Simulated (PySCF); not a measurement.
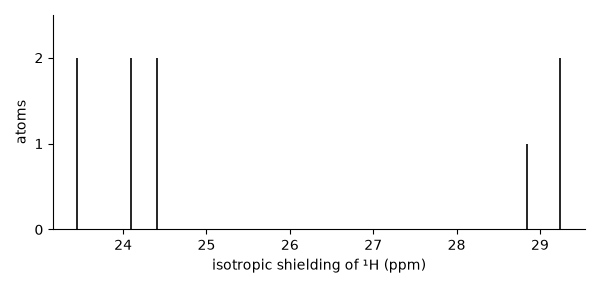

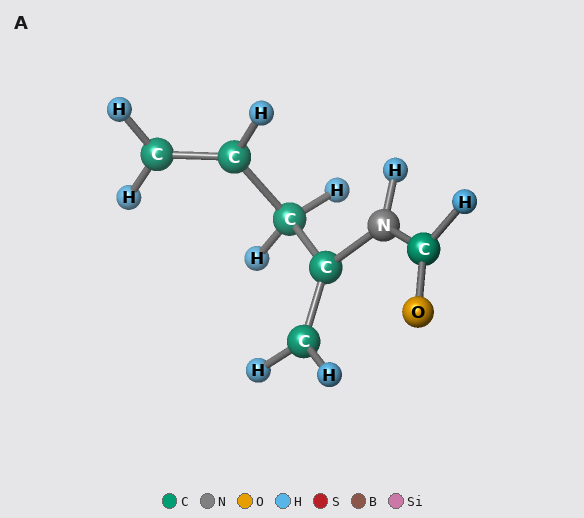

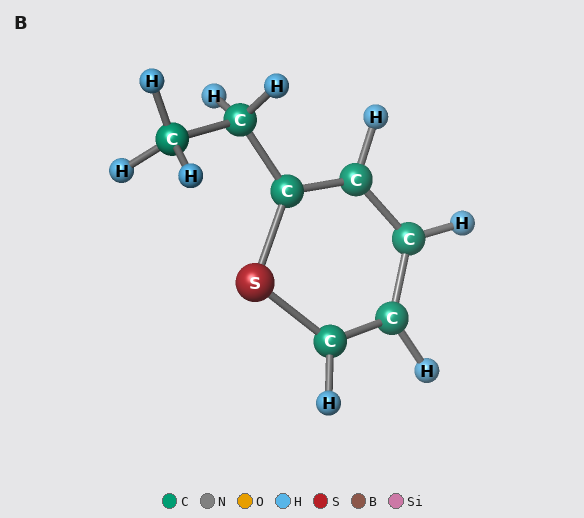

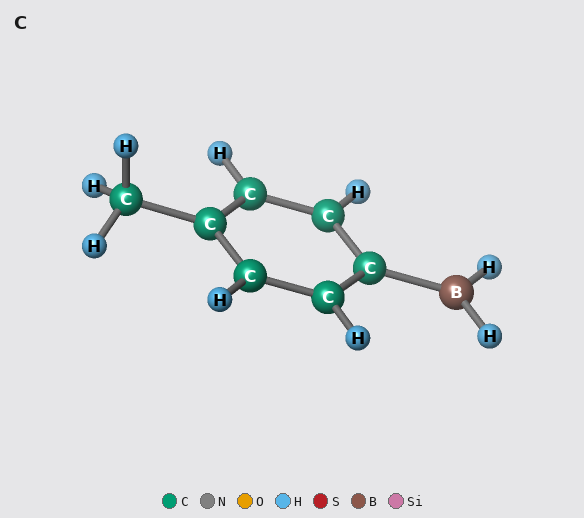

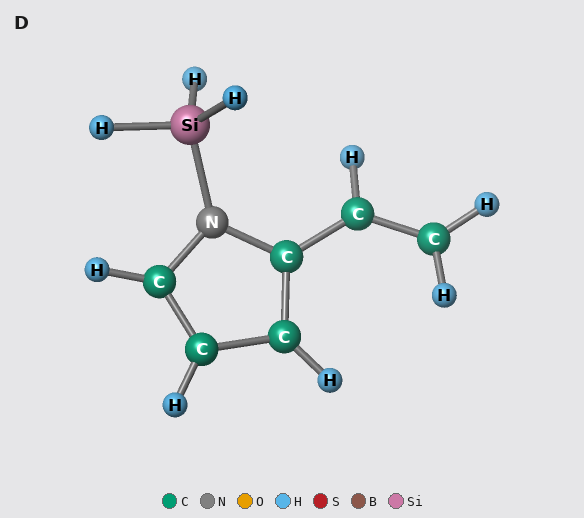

The sticks are computed shieldings of one of the molecules, for one fixed geometry (GFN2-xTB) with near-equal lines merged to their mean. Low shielding means a high chemical shift. Method: GIAO PBE0/pcSseg-1 NMR shielding, non-relativistic, gas phase (PySCF 2.14.0).

Which molecule gives this pattern?

C, `Bc1ccc(C)cc1`. Its 9 H atoms give lines at 23.45 (2 atoms), 24.10 (2 atoms), 24.41 (2 atoms), 28.85, 29.25 (2 atoms) ppm.

The geometry is semi-empirical. Around B such bond lengths and angles can be off by a tenth of an ångström or more and by several degrees, and values that hang on the shape move with them.

Run times: 4 timed runs behind this (PBE0/pcSseg-1 NMR shielding; inputs of 17 atoms) took 20 to 22 s of wall time each, on one thread of Arm Neoverse V2. The hosts were shared with other jobs.
